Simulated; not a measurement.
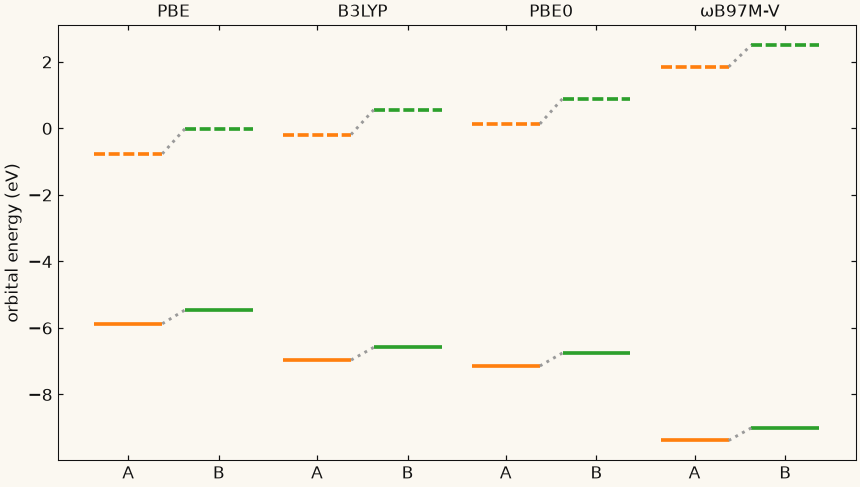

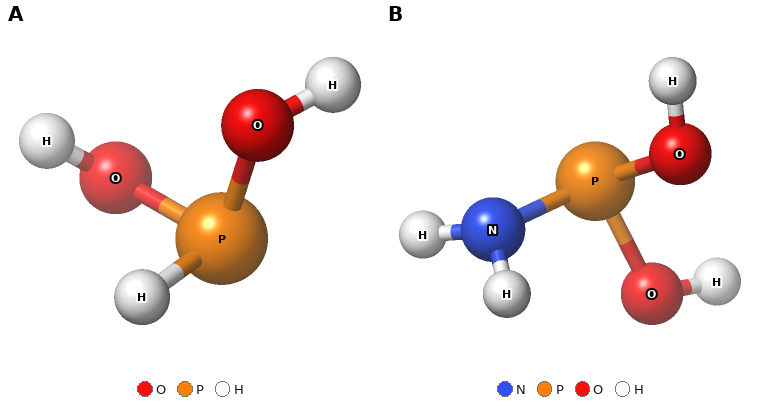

One change: A, PH₃O₂ (SMILES OPO, trivalent P–OH tautomer), becomes B, PNH₄O₂ (SMILES NP(O)O, trivalent P–OH tautomer). H on P is replaced by NH₂. HOMO (solid) and LUMO (dashed) computed in def2-TZVPP at PBE0-D4/def2-TZVP geometries, both minima by their frequencies, gas phase. Empty levels above zero depend strongly on the basis.

**What does the change do to HOMO and LUMO?**

PBE: the HOMO rises by 0.41 eV, the LUMO rises by 0.75 eV, and the separation goes from 5.11 to 5.45 eV. B3LYP: the HOMO rises by 0.38 eV, the LUMO rises by 0.74 eV, and the separation goes from 6.78 to 7.14 eV. PBE0: the HOMO rises by 0.39 eV, the LUMO rises by 0.76 eV, and the separation goes from 7.28 to 7.64 eV. ωB97M-V: the HOMO rises by 0.38 eV, the LUMO rises by 0.66 eV, and the separation goes from 11.23 to 11.51 eV.

**Do the functionals agree on the effect?**

They agree on the direction for both levels; the HOMO shift lies between 0.38 and 0.41 eV and the LUMO shift between 0.66 and 0.76 eV, while the separations themselves differ by up to 6.1 eV between functionals.
